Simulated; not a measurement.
```sh
dft run in.yaml --threads 2 --pin off --events-out ev --progress --plain --max-ram 4352MiB
```

```yaml
crystal:
  periodic: [false, false, false]
  atoms:
    - {symbol: O, position_ang: [-1.810247, -1.116727, 0.216572]}
    - {symbol: C, position_ang: [-0.636082, -0.984290, -0.113292]}
    - {symbol: Si, position_ang: [0.297231, 0.677647, 0.123349]}
    - {symbol: S, position_ang: [0.431925, -2.123507, -0.818491]}
    - {symbol: H, position_ang: [0.780536, 1.247775, -1.170310]}
    - {symbol: H, position_ang: [1.487503, 0.541458, 1.015899]}
    - {symbol: H, position_ang: [-0.550868, 1.757644, 0.746263]}
basis:
  gaussian: {orbitals: "def2-TZVPPD.json"}
total_charge: -1
hamiltonian: {xc: pbe, dispersion: d4}
```

What structure does this define?

The species is CH3OSSi(-). The point group is Cs. Coordination: 1 C trigonal planar; 1 Si tetrahedral.

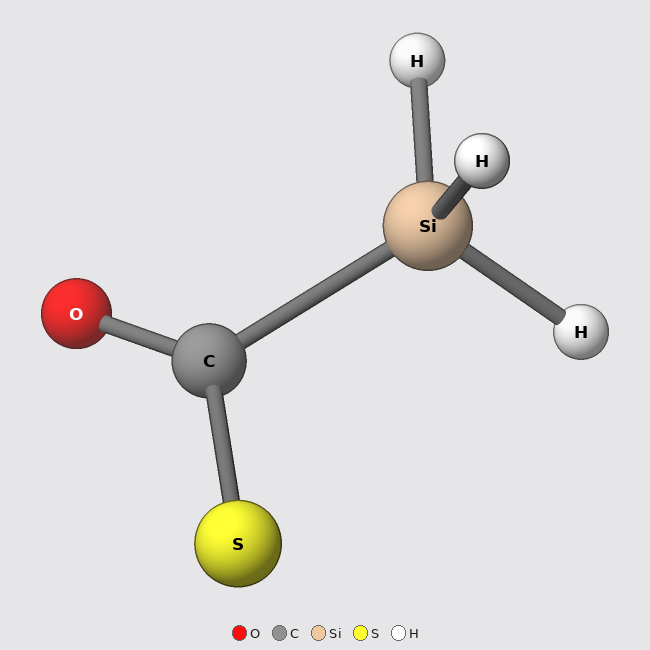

Time and hardware: the PBE-D4/def2-TZVPPD run behind this (7 atoms in its input) took 3.1 s on 2 threads of Arm Neoverse V2. The host was shared, so the time is rough. The program was a development build.
